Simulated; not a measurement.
## Electronic structure of PtSe₂F (slab) in real space

The calculation's input:

```
crystal:
  lattice:
    - [3.5659183657, 0.0, 0.0]
    - [-1.7829591829, 3.0881758925, 0.0]
    - [0.0, 0.0, 18.5146310695]
  atoms:
    - { symbol: Pt, position: [0.0, 0.0, 0.2974574818] }
    - { symbol: Se, position: [0.3333333333, 0.6666666667, 0.3788696109] }
    - { symbol: Se, position: [0.3333333333, 0.6666666667, 0.2160453527] }
    - { symbol: F, position: [0.3333333333, 1.0, 0.4541865542], spin: 1.0 }
basis:
  ecutwfc: 420
kpoints:
  mp_grid: { grid: [9, 9, 1] }
hamiltonian:
  xc: pbe
  pseudopotentials: { kind: paw, paw: { folder: soft_1 } }
  dispersion: d3bj
scf:
  occupations: { method: gaussian, width: 0.1 }
output:
  forces: true
  eigenvalues: true
  populations: true
  write_density: true
  write_potential: true
  elf: true
  volumetric_format: npy
magnetization:
  spin_polarized: true
relax:
  adjacent_minimum: "off"
  f_tol: 0.025
  max_steps: 30
  constraints: [{ sites: [0, 2] }, { sites: [3], fix: xy }]
efield:
  axis: 3
  dipole_correction: true
  ramp_width: 0.04
```

Launched as:

```sh
dft run input.yaml --threads 1 --pin off --max-ram 3072MiB --backend cpu --events-out ev --progress --plain --runs-dir out
```

The fields are those of the run's last geometry, not of the input's.

A point of a scan over the structure, not its minimum; not relaxed (largest force 0.6 eV/Å); PAW files of the earlier set (soft_1); the program warned that a starting moment wasn't kept; spin-polarised, but the moments vanished.

These are results of DFT PBE+D3(BJ), scalar-relativistic, plane waves, PAW, not measurements.

Core electrons are frozen (PAW), and the valence fields are smoothed inside the atomic spheres.

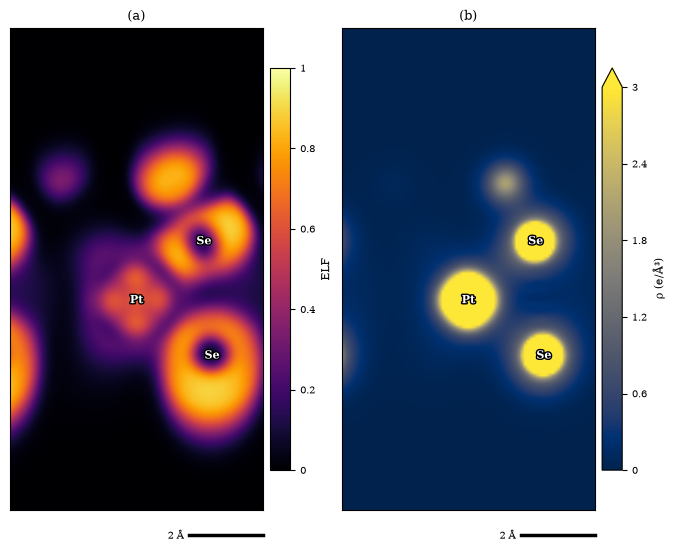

Figure 1. (a) electron localisation function; (b) valence charge density (pseudo) on the (110) plane of the calculation cell, a cut from vacuum to vacuum.

Question: Describe what can be read from this map.

Answer: The plane passes through Pt and Se nuclei. Atoms just off the plane (F, 0.6 Å away) can leave unmarked features too. Pt–Se (2.44 Å): the density is about 0.65 e/Å³ at the midpoint; the ELF is about 0.45 at the midpoint. Pt–Se (2.55 Å): ρ is about 0.52 e/Å³ halfway; the ELF is about 0.45 at the midpoint. The density dies away to nearly zero in the vacuum. The ELF also peaks beside F, away from the bonds: lone-pair regions. The features right at Pt lie inside the PAW spheres, where the map follows smoothed inner orbitals and isn't to be read closely.

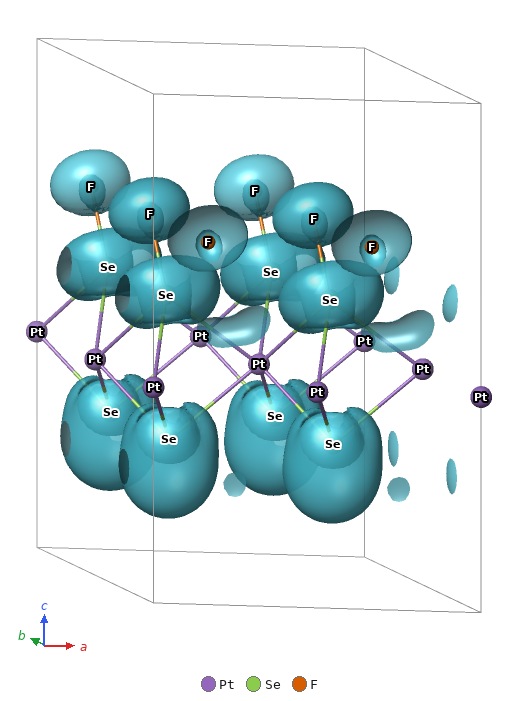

Figure 2. Isosurface of the electron localisation function at 0.7 (cyan), seen slightly off an axis. Core shells and regions of very low density are left out. Sticks mark near contacts.

Question: What do the ELF domains correspond to?

Answer: At this value the surface marks out one region wrapped around F (its valence shell) and two regions wrapped around Se (the valence shell of each), counted in one cell of 4 atoms. Counts are for one cell; the picture repeats the cell along the surface. Along the contacts the grid gives the following. Se–F (1.84 Å): the ELF peaks at about 0.70 in the valence shell of F, 0.6 Å from its nucleus, and drops to about 0.50 between the two atoms.

Question: Does the calculation give a band gap?

Answer: It is gapless in this calculation (a metal or semimetal).
